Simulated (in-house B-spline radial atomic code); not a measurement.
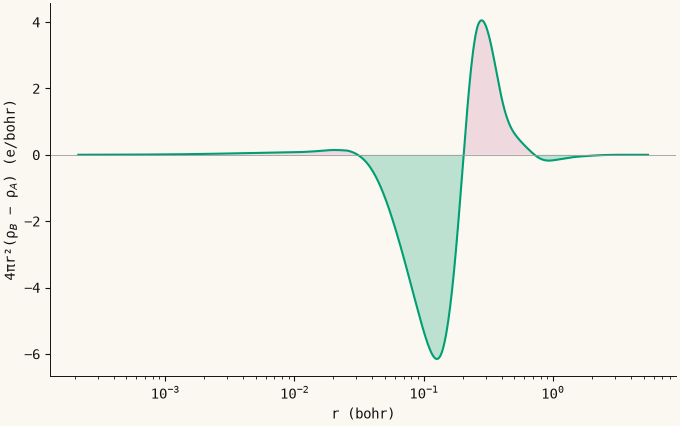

The Pu⁸⁺ ion was computed in two configurations: [Ar] 3d9 4s2 4p6 4d10 4f14 5s2 5p6 5d10 5f3 6s2 6p4 (3d3/2: 3, 3d5/2: 6, 5f5/2: 1.2857, 5f7/2: 1.7143, 6p1/2: 1.3333, 6p3/2: 2.6667); [Kr] 4d9 4f14 5s2 5p6 5d10 5f3 6s2 6p4 (4d3/2: 3, 4d5/2: 6, 5f5/2: 1.2857, 5f7/2: 1.7143, 6p1/2: 1.3333, 6p3/2: 2.6667). Computed with an in-house B-spline radial code: Dirac-Hartree-Fock, average of configuration, Fermi nucleus, basis-set limit.

The plot shows the radial density of run B less that of run A; on the logarithmic r axis, areas aren't charges.

Which run is A and which is B? Where does the charge move?

A is [Kr] 4d9 4f14 5s2 5p6 5d10 5f3 6s2 6p4 (4d3/2: 3, 4d5/2: 6, 5f5/2: 1.2857, 5f7/2: 1.7143, 6p1/2: 1.3333, 6p3/2: 2.6667); B is [Ar] 3d9 4s2 4p6 4d10 4f14 5s2 5p6 5d10 5f3 6s2 6p4 (3d3/2: 3, 3d5/2: 6, 5f5/2: 1.2857, 5f7/2: 1.7143, 6p1/2: 1.3333, 6p3/2: 2.6667). B holds 0.75 electrons more than A where the difference is positive (most at r = 0.28 bohr) and 0.75 electrons fewer where it is negative (most at r = 0.13 bohr), with no net change. The energy of B less that of A is 3129 eV.

Cost: of two timed runs behind this, the shorter needed 3.1 s of wall time and the longer 3.2 s, on one thread (processor not recorded).
